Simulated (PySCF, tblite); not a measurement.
# C₃H₇GeN₃: infrared bands, NMR shifts, spin-spin couplings, electronic excitations and core binding energies in gas and solvents, part 3 of 3

tblite 0.8.0 and PySCF 2.14.0. Atoms count from 0. The steps go on from the part before.

## Step 9: Core holes by ΔSCF: SCAN, X2C

The job: settings as JSON, then the geometry in Å.

```
{"job": {"kind": "xps"}, "charge": 0, "multiplicity": 1}
C      3.220633    -0.011297     0.958739
C      1.801891    -0.375056     0.691906
C      0.638893     0.352123     0.843542
N     -0.349038    -0.484672     0.432835
Ge    -2.216923    -0.271475     0.376638
N      0.175059    -1.660191     0.055036
N      1.451989    -1.598134     0.206816
H      3.567045     0.798362     0.297801
H      3.852130    -0.891839     0.779486
H      3.371390     0.318231     1.997815
H      0.448166     1.363541     1.194085
H     -2.720505    -1.392968    -0.526345
H     -2.466417     1.129576    -0.196694
H     -2.739941    -0.375902     1.814882
```

With the program's defaults for keys left out, this is: delta-SCF UKS SCAN, pcX-2 on the ionised atom, pcseg-1 elsewhere, spin-free X2C.

Output:

```text
ground state, core basis on atom 0 (C), 177 functions
  cycle   1  E = -2376.60966496  |g| = 4.54e-01
  cycle   2  E = -2376.49791368  |g| = 7.97e-01
  cycle   3  E = -2376.64741571  |g| = 2.56e-01
  cycle   4  E = -2376.66222205  |g| = 5.21e-02
  cycle   5  E = -2376.66278866  |g| = 1.83e-02
  cycle   6  E = -2376.66283696  |g| = 1.29e-02
  cycle   7  E = -2376.66287129  |g| = 3.13e-03
  cycle   8  E = -2376.66287598  |g| = 8.09e-04
  cycle   9  E = -2376.66287656  |g| = 2.07e-04
  E(ground) = -2376.80984063 Eh
hole in C 1s of atom 0
  cycle   1  E = -2365.41571632  |g| = 1.50e+00
  cycle   2  E = -2364.70328113  |g| = 1.83e+00
  cycle   3  E = -2365.83205573  |g| = 5.40e-01
  cycle   4  E = -2365.85178136  |g| = 4.98e-01
  cycle   5  E = -2365.96969719  |g| = 9.37e-02
  cycle   6  E = -2365.97231881  |g| = 5.39e-02
  cycle   7  E = -2365.97347571  |g| = 1.71e-02
  cycle   8  E = -2365.97359036  |g| = 8.90e-03
  cycle   9  E = -2365.97362853  |g| = 4.04e-03
  cycle  10  E = -2365.97363696  |g| = 1.19e-03
  cycle  11  E = -2365.97363714  |g| = 1.01e-03
  cycle  12  E = -2365.97364023  |g| = 3.22e-04
  E(ion) = -2366.11974300 Eh   <S^2> = 0.7674   hole on atom = 1.000   binding energy = 290.892 eV
ground state, core basis on atom 1 (C), 177 functions
  cycle   1  E = -2376.66896246  |g| = 6.05e-02
  cycle   2  E = -2376.66888737  |g| = 2.89e-02
  cycle   3  E = -2376.66883498  |g| = 3.23e-02
  cycle   4  E = -2376.66905611  |g| = 1.23e-02
  cycle   5  E = -2376.66909175  |g| = 1.77e-03
  cycle   6  E = -2376.66909167  |g| = 5.46e-04
  cycle   7  E = -2376.66909504  |g| = 1.21e-04
  E(ground) = -2376.81653259 Eh
hole in C 1s of atom 1
  cycle   1  E = -2365.39659861  |g| = 1.52e+00
  cycle   2  E = -2363.92632241  |g| = 2.33e+00
  cycle   3  E = -2365.71691400  |g| = 7.49e-01
  cycle   4  E = -2365.81961292  |g| = 5.81e-01
  cycle   5  E = -2365.97215098  |g| = 1.29e-01
  cycle   6  E = -2365.97651838  |g| = 6.93e-02
  cycle   7  E = -2365.97873265  |g| = 2.24e-02
  cycle   8  E = -2365.97899251  |g| = 8.69e-03
  cycle   9  E = -2365.97904517  |g| = 3.51e-03
  cycle  10  E = -2365.97906005  |g| = 2.91e-03
  cycle  11  E = -2365.97907191  |g| = 1.62e-03
  cycle  12  E = -2365.97907665  |g| = 7.02e-04
  cycle  13  E = -2365.97907722  |g| = 3.43e-04
  E(ion) = -2366.12547905 Eh   <S^2> = 0.7844   hole on atom = 1.000   binding energy = 290.918 eV
ground state, core basis on atom 2 (C), 177 functions
  cycle   1  E = -2376.66640259  |g| = 5.87e-02
  cycle   2  E = -2376.66627028  |g| = 3.06e-02
  cycle   3  E = -2376.66623025  |g| = 3.32e-02
  cycle   4  E = -2376.66647822  |g| = 7.05e-03
  cycle   5  E = -2376.66648775  |g| = 1.39e-03
  cycle   6  E = -2376.66648779  |g| = 2.82e-04
  E(ground) = -2376.81409978 Eh
hole in C 1s of atom 2
  cycle   1  E = -2365.38364386  |g| = 1.52e+00
  cycle   2  E = -2363.85163539  |g| = 2.35e+00
  cycle   3  E = -2365.62686171  |g| = 8.46e-01
  cycle   4  E = -2365.81739263  |g| = 5.70e-01
  cycle   5  E = -2365.95746264  |g| = 1.57e-01
  cycle   6  E = -2365.96321990  |g| = 1.06e-01
  cycle   7  E = -2365.96856162  |g| = 2.28e-02
  cycle   8  E = -2365.96881687  |g| = 8.63e-03
  cycle   9  E = -2365.96886387  |g| = 4.80e-03
  cycle  10  E = -2365.96888736  |g| = 2.83e-03
  cycle  11  E = -2365.96890615  |g| = 1.59e-03
  cycle  12  E = -2365.96891419  |g| = 9.93e-04
  cycle  13  E = -2365.96891270  |g| = 4.42e-04
  E(ion) = -2366.11487768 Eh   <S^2> = 0.7827   hole on atom = 1.000   binding energy = 291.141 eV
ground state, core basis on atom 3 (N), 177 functions
  cycle   1  E = -2376.68097979  |g| = 7.43e-02
  cycle   2  E = -2376.68076682  |g| = 3.41e-02
  cycle   3  E = -2376.68024284  |g| = 5.68e-02
  cycle   4  E = -2376.68105664  |g| = 1.20e-02
  cycle   5  E = -2376.68108631  |g| = 1.43e-03
  cycle   6  E = -2376.68108505  |g| = 2.47e-04
  E(ground) = -2376.82632224 Eh
hole in N 1s of atom 3
  cycle   1  E = -2361.02051520  |g| = 1.88e+00
  cycle   2  E = -2358.96129688  |g| = 2.84e+00
  cycle   3  E = -2361.29296345  |g| = 9.88e-01
  cycle   4  E = -2361.50586731  |g| = 7.24e-01
  cycle   5  E = -2361.74170235  |g| = 1.60e-01
  cycle   6  E = -2361.74147185  |g| = 1.43e-01
  cycle   7  E = -2361.75220623  |g| = 2.81e-02
  cycle   8  E = -2361.75261324  |g| = 7.56e-03
  cycle   9  E = -2361.75264391  |g| = 3.25e-03
  cycle  10  E = -2361.75264692  |g| = 2.11e-03
  cycle  11  E = -2361.75265133  |g| = 5.79e-04
  cycle  12  E = -2361.75265213  |g| = 3.16e-04
  E(ion) = -2361.89743944 Eh   <S^2> = 0.7730   hole on atom = 1.000   binding energy = 406.236 eV
ground state, core basis on atom 5 (N), 177 functions
  cycle   1  E = -2376.67945631  |g| = 7.62e-02
  cycle   2  E = -2376.67934161  |g| = 3.30e-02
  cycle   3  E = -2376.67878135  |g| = 5.86e-02
  cycle   4  E = -2376.67957281  |g| = 6.12e-03
  cycle   5  E = -2376.67957833  |g| = 2.30e-03
  cycle   6  E = -2376.67957899  |g| = 3.76e-04
  E(ground) = -2376.82598737 Eh
hole in N 1s of atom 5
  cycle   1  E = -2361.04708998  |g| = 1.86e+00
  cycle   2  E = -2359.16962076  |g| = 2.71e+00
  cycle   3  E = -2361.43065188  |g| = 8.34e-01
  cycle   4  E = -2361.52162912  |g| = 6.84e-01
  cycle   5  E = -2361.75962107  |g| = 1.75e-01
  cycle   6  E = -2361.76348203  |g| = 1.41e-01
  cycle   7  E = -2361.77232833  |g| = 3.97e-02
  cycle   8  E = -2361.77301197  |g| = 9.37e-03
  cycle   9  E = -2361.77307456  |g| = 3.70e-03
  cycle  10  E = -2361.77309869  |g| = 2.62e-03
  cycle  11  E = -2361.77311459  |g| = 1.54e-03
  cycle  12  E = -2361.77312395  |g| = 9.67e-04
  cycle  13  E = -2361.77312514  |g| = 7.26e-04
  cycle  14  E = -2361.77312759  |g| = 4.98e-04
  E(ion) = -2361.91841084 Eh   <S^2> = 0.7862   hole on atom = 1.000   binding energy = 405.656 eV
ground state, core basis on atom 6 (N), 177 functions
  cycle   1  E = -2376.67893878  |g| = 7.39e-02
  cycle   2  E = -2376.67890387  |g| = 2.14e-02
  cycle   3  E = -2376.67869052  |g| = 3.61e-02
  cycle   4  E = -2376.67899450  |g| = 7.74e-03
  cycle   5  E = -2376.67901056  |g| = 1.91e-03
  cycle   6  E = -2376.67900969  |g| = 4.30e-04
  E(ground) = -2376.82547109 Eh
hole in N 1s of atom 6
  cycle   1  E = -2361.08235632  |g| = 1.86e+00
  cycle   2  E = -2359.60691753  |g| = 2.51e+00
  cycle   3  E = -2361.48402971  |g| = 8.18e-01
  cycle   4  E = -2361.54702471  |g| = 7.33e-01
  cycle   5  E = -2361.78780694  |g| = 1.91e-01
  cycle   6  E = -2361.79572128  |g| = 1.28e-01
  cycle   7  E = -2361.80404752  |g| = 3.01e-02
  cycle   8  E = -2361.80444417  |g| = 1.21e-02
  cycle   9  E = -2361.80451613  |g| = 3.99e-03
  cycle  10  E = -2361.80453189  |g| = 2.04e-03
  cycle  11  E = -2361.80453713  |g| = 9.79e-04
  cycle  12  E = -2361.80453991  |g| = 6.19e-04
  cycle  13  E = -2361.80454335  |g| = 3.39e-04
  E(ion) = -2361.94965106 Eh   <S^2> = 0.7761   hole on atom = 1.000   binding energy = 404.792 eV
```

Wall time 98 s (1 thread of Arm Neoverse V1, shared host); peak memory 0.79 GiB.

Binding energies by hole, beside the orbital energy of the ground state; the difference holds orbital relaxation and, for a density functional, its self-interaction error:

```tsv
hole	stands for	environment	ΔSCF (eV)	−ε (eV)	⟨S²⟩
C1s on C0	C0	methyl carbon on an aromatic ring	290.89	273.7	0.767
C1s on C1	C1	substituted aromatic carbon next to a ring nitrogen	290.92	274.4	0.784
C1s on C2	C2	aromatic CH next to a ring nitrogen	291.14	274.7	0.783
N1s on N3	N3	pyrrole-type ring nitrogen	406.24	388.0	0.773
N1s on N5	N5	pyridine-type nitrogen of an azole	405.66	387.2	0.786
N1s on N6	N6	pyridine-type nitrogen of an azole	404.79	386.2	0.776
```

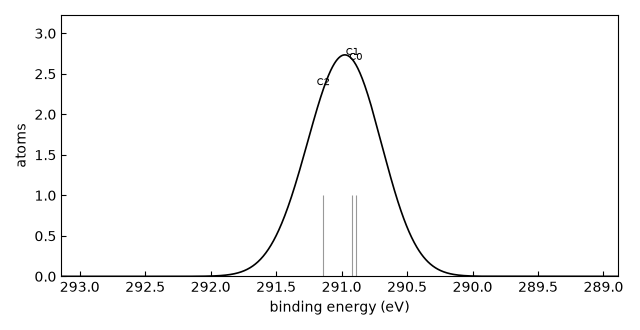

The C1s photoelectron lines, weighted by the number of atoms. Lines are broadened to a width of 0.60 eV (Gaussian).

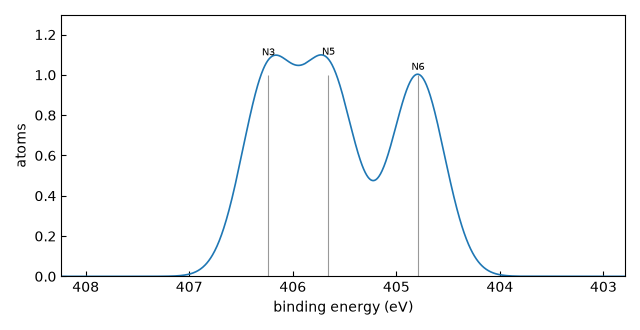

The N1s photoelectron lines, weighted by the number of atoms. Lines are broadened to a width of 0.60 eV (Gaussian).

## Step 10: NMR shieldings: PBE0/pcSseg-1 in benzene

Same as in step 9 but for these lines:

```diff
@@ -1,2 +1,2 @@
-{"job": {"kind": "xps"}, "charge": 0, "multiplicity": 1}
+{"job": {"kind": "nmr", "xc": "PBE0", "basis": "pcSseg-1", "solvent": "benzene", "pop": true}, "charge": 0, "multiplicity": 1}
 C      3.220633    -0.011297     0.958739
```

Method: GIAO PBE0/pcSseg-1 NMR shielding, non-relativistic, IEF-PCM benzene.

Output:

```text
coarse grid: 55624 points
cycle   1  E = -2358.8518772428  dE =  4.107e-01  |g| = 9.092e-01  |ddm| = 3.701e+00
cycle   2  E = -2358.8104922737  dE =  4.138e-02  |g| = 9.680e-01  |ddm| = 1.087e+00
cycle   3  E = -2358.9089360573  dE = -9.844e-02  |g| = 2.425e-01  |ddm| = 7.616e-01
cycle   4  E = -2358.9203786685  dE = -1.144e-02  |g| = 8.748e-02  |ddm| = 2.300e-01
cycle   5  E = -2358.9217134388  dE = -1.335e-03  |g| = 6.129e-03  |ddm| = 6.363e-02
cycle   6  E = -2358.9217167850  dE = -3.346e-06  |g| = 4.290e-03  |ddm| = 7.035e-03
cycle   7  E = -2358.9217203742  dE = -3.589e-06  |g| = 1.109e-03  |ddm| = 3.678e-03
final grid: 117248 points
cycle   8  E = -2358.9217470110  dE =  6.364e-07  |g| = 2.064e-03  |ddm| = 2.678e-03
cycle   9  E = -2358.9217444772  dE =  2.534e-06  |g| = 3.971e-03  |ddm| = 4.454e-03
cycle  10  E = -2358.9217479400  dE = -3.463e-06  |g| = 9.621e-05  |ddm| = 2.957e-03
cycle  11  E = -2358.9217479420  dE = -1.939e-09  |g| = 1.373e-05  |ddm| = 7.254e-05
cycle  12  E = -2358.9217479420  dE = -4.366e-11  |g| = 6.897e-06  |ddm| = 1.503e-05
converged SCF energy = -2358.9217479420

GIAO shielding tensors (ppm)
atom      isotropic    diamagn.    paramagn.     s11        s22        s33       span
  0 C      172.323     244.441     -72.118    161.472    165.650    189.847     28.374
  1 C       36.968     261.114    -224.146    -36.201     28.437    118.669    154.871
  2 C       52.918     252.423    -199.504    -31.569     49.352    140.973    172.542
  3 N        1.189     333.121    -331.933   -149.080     29.132    123.514    272.595
  4 Ge    1476.888    2755.868   -1278.980   1390.047   1435.367   1605.250    215.203
  5 N     -143.095     320.517    -463.612   -382.280   -154.192    107.188    489.468
  6 N     -131.823     331.602    -463.425   -348.793   -197.207    150.531    499.324
  7 H       28.853      27.459       1.394     24.357     26.929     35.274     10.917
  8 H       28.493      26.185       2.308     23.617     27.486     34.376     10.759
  9 H       28.869      26.357       2.512     24.170     27.284     35.154     10.984
 10 H       23.616      33.019      -9.403     20.716     22.183     27.949      7.233
 11 H       25.669      27.770      -2.101     18.791     21.880     36.337     17.547
 12 H       25.917      28.422      -2.505     19.207     22.157     36.386     17.179
 13 H       25.961      27.627      -1.666     19.841     21.463     36.579     16.738
```

Wall time 27 s (1 thread of Arm Neoverse V1, shared host); peak memory 1.1 GiB.

In short: δ C1 147.9, C2 132.0, C0 12.6, N5 410.1, H10 7.64, H11 5.41 ppm (means over like atoms).

## Step 11: NMR shieldings: PBE0/pcSseg-1 in tetrahydrofuran

Same as in step 10 but for these lines:

```diff
@@ -1,2 +1,2 @@
-{"job": {"kind": "nmr", "xc": "PBE0", "basis": "pcSseg-1", "solvent": "benzene", "pop": true}, "charge": 0, "multiplicity": 1}
+{"job": {"kind": "nmr", "xc": "PBE0", "basis": "pcSseg-1", "solvent": "tetrahydrofuran", "pop": false}, "charge": 0, "multiplicity": 1}
 C      3.220633    -0.011297     0.958739
```

Level: GIAO PBE0/pcSseg-1 NMR shielding, non-relativistic, IEF-PCM tetrahydrofuran.

Output:

```text
coarse grid: 55624 points
cycle   1  E = -2358.8593524472  dE =  4.033e-01  |g| = 9.050e-01  |ddm| = 3.700e+00
cycle   2  E = -2358.8250668285  dE =  3.429e-02  |g| = 9.470e-01  |ddm| = 1.029e+00
cycle   3  E = -2358.9169467673  dE = -9.188e-02  |g| = 2.138e-01  |ddm| = 6.908e-01
cycle   4  E = -2358.9254392637  dE = -8.492e-03  |g| = 8.638e-02  |ddm| = 2.029e-01
cycle   5  E = -2358.9267604178  dE = -1.321e-03  |g| = 5.657e-03  |ddm| = 6.013e-02
cycle   6  E = -2358.9267627139  dE = -2.296e-06  |g| = 4.323e-03  |ddm| = 6.923e-03
cycle   7  E = -2358.9267665097  dE = -3.796e-06  |g| = 9.506e-04  |ddm| = 3.650e-03
final grid: 117248 points
cycle   8  E = -2358.9267931670  dE =  3.985e-07  |g| = 1.689e-03  |ddm| = 2.326e-03
cycle   9  E = -2358.9267916454  dE =  1.522e-06  |g| = 3.134e-03  |ddm| = 3.437e-03
cycle  10  E = -2358.9267937882  dE = -2.143e-06  |g| = 9.888e-05  |ddm| = 2.245e-03
cycle  11  E = -2358.9267937902  dE = -2.041e-09  |g| = 1.399e-05  |ddm| = 6.832e-05
cycle  12  E = -2358.9267937902  dE = -2.910e-11  |g| = 8.463e-06  |ddm| = 1.511e-05
converged SCF energy = -2358.9267937902

GIAO shielding tensors (ppm)
atom      isotropic    diamagn.    paramagn.     s11        s22        s33       span
  0 C      172.507     244.136     -71.629    161.599    165.786    190.135     28.536
  1 C       36.426     261.375    -224.949    -35.893     26.518    118.655    154.548
  2 C       51.089     251.642    -200.553    -33.194     45.040    141.422    174.615
  3 N       -2.640     332.993    -335.633   -151.744     19.924    123.899    275.643
  4 Ge    1473.818    2755.757   -1281.939   1388.049   1429.624   1603.781    215.733
  5 N     -137.827     321.391    -459.218   -369.174   -153.421    109.114    478.287
  6 N     -125.542     332.986    -458.528   -334.256   -194.007    151.637    485.893
  7 H       28.772      27.258       1.514     24.265     26.799     35.251     10.986
  8 H       28.578      26.130       2.448     23.672     27.623     34.438     10.766
  9 H       28.773      26.156       2.617     24.061     27.135     35.124     11.063
 10 H       23.353      32.714      -9.360     20.279     22.090     27.692      7.412
 11 H       25.680      27.763      -2.083     18.782     21.936     36.322     17.540
 12 H       25.823      28.249      -2.425     19.111     22.042     36.317     17.206
 13 H       25.903      27.504      -1.602     19.787     21.397     36.524     16.736
```

It took 25 s on 1 thread of Arm Neoverse V1, shared host; peak memory 1 GiB.

In short: δ C1 148.9, C2 134.2, C0 12.8, N5 405.9, H10 7.89, H11 5.44 ppm (means over like atoms).

## Step 12: TDDFT and polarisability: CAM-B3LYP/def2-SVPD in benzene

Same as in step 11 but for these lines:

```diff
@@ -1,2 +1,2 @@
-{"job": {"kind": "nmr", "xc": "PBE0", "basis": "pcSseg-1", "solvent": "tetrahydrofuran", "pop": false}, "charge": 0, "multiplicity": 1}
+{"job": {"kind": "uv", "xc": "CAM-B3LYP", "basis": "def2-SVPD", "solvent": "benzene", "nstates": 6, "ntriplets": 0}, "charge": 0, "multiplicity": 1}
 C      3.220633    -0.011297     0.958739
```

With the program's defaults for keys left out, this is: TDDFT CAM-B3LYP/def2-SVPD, vertical, IEF-PCM benzene (non-equilibrium linear response), core orbitals frozen in the response.

Output:

```text
coarse grid: 55624 points
cycle   1  E = -2359.2370838226  dE =  5.465e-01  |g| = 5.277e-01  |ddm| = 5.905e+00
cycle   2  E = -2359.2396365737  dE = -2.553e-03  |g| = 5.618e-01  |ddm| = 1.890e+00
cycle   3  E = -2359.2853541602  dE = -4.572e-02  |g| = 1.102e-01  |ddm| = 9.773e-01
cycle   4  E = -2359.2875267457  dE = -2.173e-03  |g| = 5.134e-02  |ddm| = 2.560e-01
cycle   5  E = -2359.2879981984  dE = -4.715e-04  |g| = 4.920e-03  |ddm| = 8.874e-02
cycle   6  E = -2359.2880062224  dE = -8.024e-06  |g| = 1.717e-03  |ddm| = 1.955e-02
final grid: 117248 points
cycle   7  E = -2359.2880025523  dE = -2.481e-07  |g| = 1.824e-03  |ddm| = 7.525e-03
cycle   8  E = -2359.2880022075  dE =  3.448e-07  |g| = 2.259e-03  |ddm| = 6.507e-03
cycle   9  E = -2359.2880033410  dE = -1.134e-06  |g| = 2.774e-04  |ddm| = 3.606e-03
cycle  10  E = -2359.2880033593  dE = -1.830e-08  |g| = 6.453e-05  |ddm| = 5.088e-04
cycle  11  E = -2359.2880033615  dE = -2.209e-09  |g| = 4.568e-05  |ddm| = 3.173e-04
cycle  12  E = -2359.2880033622  dE = -6.785e-10  |g| = 6.292e-06  |ddm| = 1.015e-04
converged SCF energy = -2359.2880033622

Static polarisability (au): isotropic 96.520, principal 71.552 95.172 122.836

Singlet excitations
state   eV       nm        f      main configurations
  1   5.8069    213.5   0.00795   H-1->L+2 0.31, H-1->L+1 0.31, H-1->L 0.27
  2   6.2423    198.6   0.12689   H->L+1 0.34, H->L 0.28, H->L+2 0.28
  3   6.7085    184.8   0.00504   H->L+1 0.55, H->L+2 0.29
  4   7.1257    174.0   0.00298   H-2->L+1 0.18, H->L+4 0.17, H-2->L+2 0.16
  5   7.1326    173.8   0.00586   H->L 0.47, H->L+2 0.33
  6   7.3165    169.5   0.00023   H-3->L+1 0.17, H-3->L+2 0.16, H-3->L 0.15
```

Run time: 50 s. Hardware: 1 thread of Arm Neoverse V1, shared host; peak memory 1.2 GiB.

Key values: HOMO -8.49 eV, LUMO 0.88 eV; lowest singlet 5.81 eV.

## Step 13: Side by side: NMR shifts

Shifts (ppm) of some atoms, chosen among heavy atoms and hydrogens apart, means over like atoms, with basis size and wall time:

```tsv
run	C2	H10	H11	N5	N6	N3	Ge4	functions	time
PBE0/pcSseg-1	129.7	7.39	5.36	414.1	404.5	260.0	-150	178	35 s
B3LYP/pcSseg-1	129.9	7.29	5.32	421.1	410.8	266.3	-163	178	25 s
PBE0/pcSseg-1 in benzene	132.0	7.64	5.41	410.1	398.9	265.9	-147	178	27 s
PBE0/pcSseg-1 in tetrahydrofuran	134.2	7.89	5.44	405.9	393.6	270.7	-144	178	25 s
```

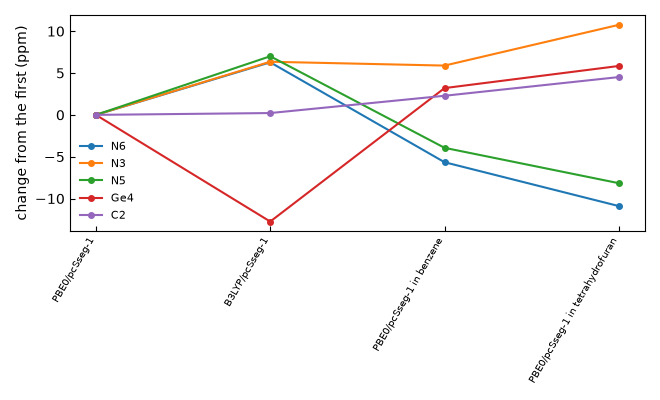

How five of the tabulated atoms move from run to run.

The continuum's effect on the ground state:

```tsv
solvent	ε	polarisation energy (Eh)	μ (D)
benzene	2.27	-0.0064	5.09
tetrahydrofuran	7.43	-0.0132	5.76
```

## Step 14: Comparing the runs: electronic excitations

Excitations and ground-state properties, with basis size and wall time:

```tsv
run	lowest singlet (eV)	brightest (eV)	f	gap (eV)	α (Å³)	μ (D)	functions	time
CAM-B3LYP/def2-SVPD	5.70	6.31	0.085	9.16	12.61	4.49	214	3.2 min
CAM-B3LYP/def2-SVPD in benzene	5.81	6.24	0.127	9.37	14.30	5.23	214	50 s
```

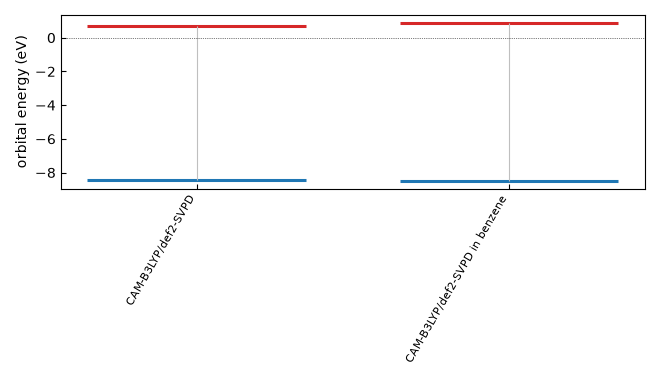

HOMO (blue) and LUMO (red) run by run.

## Step 15: What came out

This closing draws on all 3 parts.

| quantity | value |
| --- | --- |
| strongest single infrared mode (GFN2-xTB) | 2064 cm⁻¹, 424 km/mol |
| zero-point energy (GFN2-xTB) | 60.2 kcal/mol |
| point group | C1 |
| rotational constants (main isotopes) | 7.04, 0.85, 0.77 GHz |
| ¹³C shifts against TMS (PBE0/pcSseg-1) | 146.8, 129.7, 12.4 ppm |
| ¹H shifts against TMS (PBE0/pcSseg-1, means over atoms taken as alike) | 7.39, 5.36, 2.49 ppm |
| ¹⁵N shifts against NH3 (PBE0/pcSseg-1) | 414.1, 404.5, 260.0 ppm |
| ⁷³Ge shifts against GeMe4 (PBE0/pcSseg-1) | -150 ppm |
| largest coupling of the table (B3LYP/pcSseg-1+pcJ-1) | ¹J(C,H) C2–H10, 198.0 Hz |
| lowest singlet (CAM-B3LYP/def2-SVPD) | 5.70 eV (218 nm), f = 0.006 |
| brightest single state of those computed | state 2, 6.31 eV, f = 0.085 |
| lowest triplet | 4.39 eV |
| vertical ionisation energy (ΔSCF) | 9.18 eV |
| C1s binding energies, SCAN/pcX-2 | C2 291.14, C1 290.92, C0 290.89 eV |
| N1s binding energies, SCAN/pcX-2 | N3 406.24, N5 405.66, N6 404.79 eV |
| range of the shift of N6 (PBE0/pcSseg-1 runs) | 393.6 to 404.5 ppm |
| range of the lowest singlet | 5.70 to 5.81 eV |

**Reading.** The lowest mode is slightly imaginary (5i cm⁻¹), a soft motion within the noise of the Hessian, so the minimum is not strictly shown. The strongest single mode, at 2064 cm⁻¹, moves mainly H13 and H12. Unscaled tight-binding wavenumbers are off by several per cent, some by more. Its intensities can rank the bands wrongly. The optimisation took 6 steps and gained 0.225 eV; among the close pairs (by a distance rule), Ge4–H11 changed most, from 1.461 to 1.525 Å (PBE0/def2-SVP). NICS(1)zz of -34 ppm above the planar ring from C1 marks a diatropic (aromatic) ring current. The first singlet state (HOMO−1→LUMO+2 0.81, HOMO−1→LUMO+5 0.09) lies at 5.70 eV and is weak; of the 10 states computed, the strongest absorption comes from state 2 at 6.31 eV. The lowest triplet lies 1.31 eV below the lowest singlet (triplets in Tamm-Dancoff, singlets in full TDDFT). At one level, PBE0/pcSseg-1: In ppm, N6 moves most: its shift spreads over 10.9 ppm, from 393.6 (PBE0/pcSseg-1 in tetrahydrofuran) to 404.5 (PBE0/pcSseg-1). The lowest singlet runs from 5.70 eV (CAM-B3LYP/def2-SVPD) to 5.81 eV (CAM-B3LYP/def2-SVPD in benzene), while the orbital gap spans 9.16 to 9.37 eV. The lowest state need not be the same one in every run. The runs solved for a few states only, so the brightest column depends on that window. Spin-orbit coupling is left out, which matters for shieldings and couplings at and beside the heavy atoms.
